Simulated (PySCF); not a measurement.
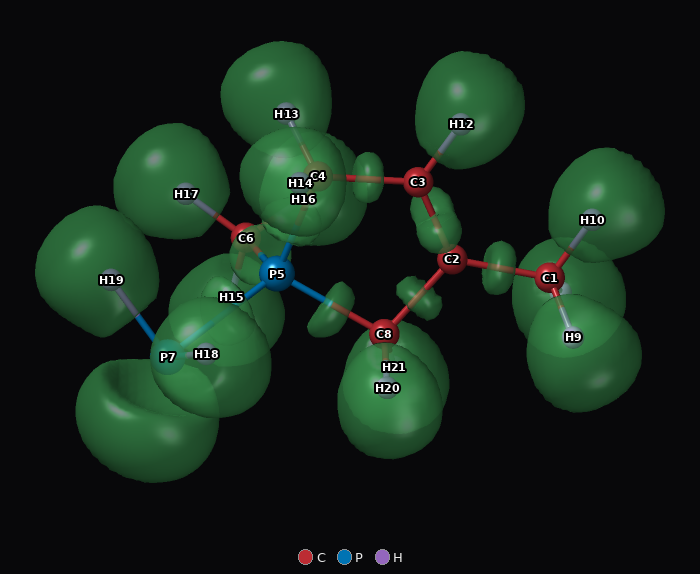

Figure. C6H13P2 (charge +1). Isosurface of the ELF at 0.85 (green), seen from one side. Core shells and regions of very low density are left out.

Geometry: PBE0-D3(BJ)/def2-SVP.

These are results of PBE0/pcSseg-1, SCF density, gas phase, non-relativistic (PySCF 2.14.0), not measurements.

```xyz
21

C     2.8496   -0.5890   -0.2865
C     1.4740   -0.1257    0.0469
C     1.1240    1.1295    0.3752
C    -0.3153    1.4109    0.7179
P    -1.1334   -0.0944    0.0835
C    -1.6979    0.1955   -1.6033
P    -2.7699   -0.9962    1.2292
C     0.3525   -1.1478    0.0529
H     3.1653   -1.3969    0.3933
H     3.5773    0.2295   -0.2128
H     2.8891   -0.9997   -1.3086
H     1.8523    1.9435    0.4239
H    -0.7278    2.3087    0.2294
H    -0.4867    1.5204    1.8031
H    -2.0535   -0.7467   -2.0451
H    -0.8536    0.5861   -2.1911
H    -2.5160    0.9307   -1.6067
H    -2.0777   -0.7885    2.4604
H    -3.4755    0.2445    1.2876
H     0.3958   -1.8024    0.9415
H     0.3508   -1.8038   -0.8326
```

Where are the electrons localised?

The ELF exceeds this value in four regions between bonded C–C atoms (shared pairs), three regions between bonded C–P atoms (shared pairs), one region between bonded P–P atoms (shared pairs), 13 regions around hydrogen nuclei and one lobe on P, pointing away from the bonds (lone pairs).

Values along some short contacts:
C–C (1.34 Å): the ELF peaks at about 0.95 between the atoms: a multiple bond. C–P (1.80 Å): the ELF peaks at about 0.95 between the atoms (a covalent bond).

Timing: the PBE0/pcSseg-1 NMR shielding run behind this (21 atoms in its input) needed 29 s (wall time) on one thread of AMD EPYC 9R45, with a peak memory of 1 GiB. The host was shared with other jobs.
